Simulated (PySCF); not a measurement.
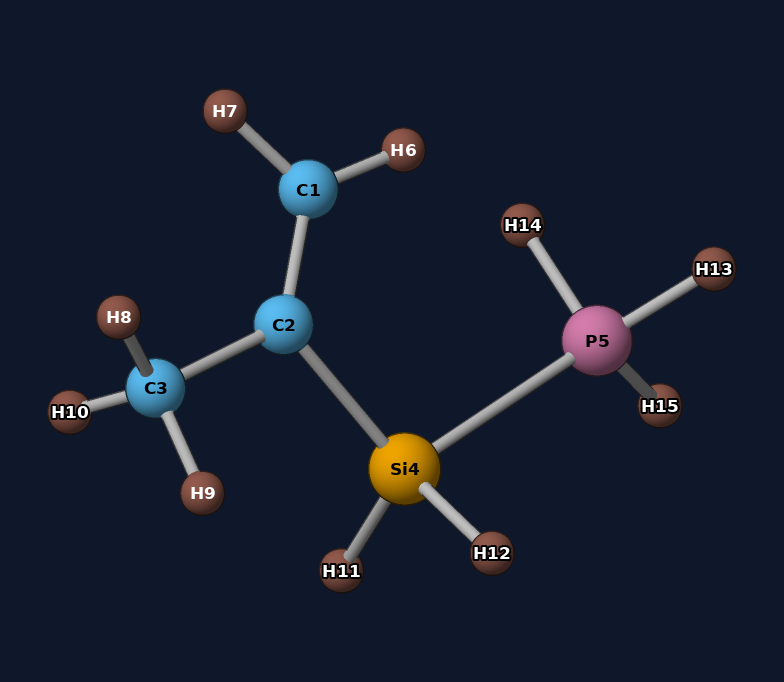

The questions are on isotropic NMR shieldings of the H atoms. Charge +1, singlet. Geometry: a frame of a GFN2-xTB molecular-dynamics simulation, not a minimum. Properties computed with GIAO PBE0/pcSseg-1 NMR shielding, non-relativistic, gas phase (PySCF 2.14.0).

List the isotropic NMR shieldings of the H atoms.

| atom | σ (ppm) |
| --- | --- |
| H6 | 25.38 |
| H7 | 24.91 |
| H8 | 27.43 |
| H9 | 28.71 |
| H10 | 29.26 |
| H11 | 25.80 |
| H12 | 25.87 |
| H13 | 28.56 |
| H14 | 26.95 |
| H15 | 27.77 |

Time and hardware: the PBE0/pcSseg-1 NMR shielding run behind this (15 atoms in its input) took 42 s of wall time on one thread (processor not recorded).
